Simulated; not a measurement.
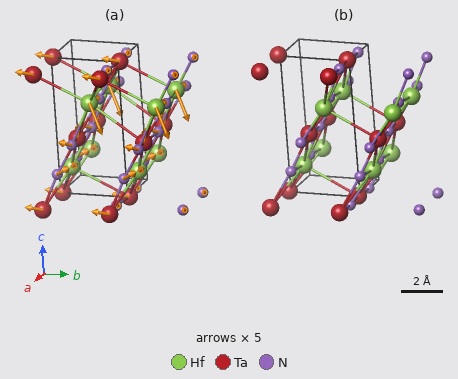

The structure of a crystal of HfTaN2 (a generated structure, set up in P1) (coarse preliminary run) before (left) and after (right) a relaxation, at one scale. The orange arrows give the displacements (the part carried along by the change of the cell is left out), 5 times their true length.

Style: ball-and-stick. Shown: the cell of the calculation, repeated 2 × 2 × 1 with one cell outlined, slightly off an axis.

Method: DFT PBE, scalar-relativistic, plane waves, PAW. (plane-wave cutoff 420 eV; k-point mesh 6 × 6 × 6; occupations gaussian; smearing width 0.2 eV; no spin polarisation; cell and atoms relaxed; force threshold 0.025 eV/Å; at most 60 steps)

What changed between the two?

Answer. The run was cut off at its time limit before the relaxation converged, so the last structure is only a point on the way. The atom that moves furthest relative to the cell is a Hf atom (0.35 Å along [1 2 −2]). Largest moves by element: Hf 0.35 Å, N 0.21 Å, Ta 0.19 Å. The drawn cell changes as follows: a 4.348 → 4.254 Å (−2.2 %), b 4.373 → 4.467 Å (+2.2 %), c 7.524 → 7.555 Å (+0.4 %), α 77.5° → 78.6°, β 73.7° → 73.4°, γ 61.9° → 62.0°; the volume changes by +0.6 %. Some distances before and after: Hf–Ta 3.107 → 3.636 Å, Hf–Ta 3.460 → 3.017 Å, N–Ta 2.427 → 2.119 Å, Hf–Ta 3.326 → 3.071 Å. Among the angles between lasting bonds that change: Hf–N–Ta 81.2° → 90.2°, Hf–N–Ta 81.5° → 90.3°, Hf–N–Ta 97.5° → 90.1°. The space group stays P1 (No. 1). Over 4 geometry steps the energy falls by 207 meV per atom. The largest force component goes from 4.6 to 0.26 eV/Å. Pressure: 2.15 GPa at the start and −0.78 GPa at the end. Cost: 9.4 min on 1 thread of Intel(R) Xeon(R) Processor @ 2.70GHz, on a shared host, peak memory 0.82 GiB.
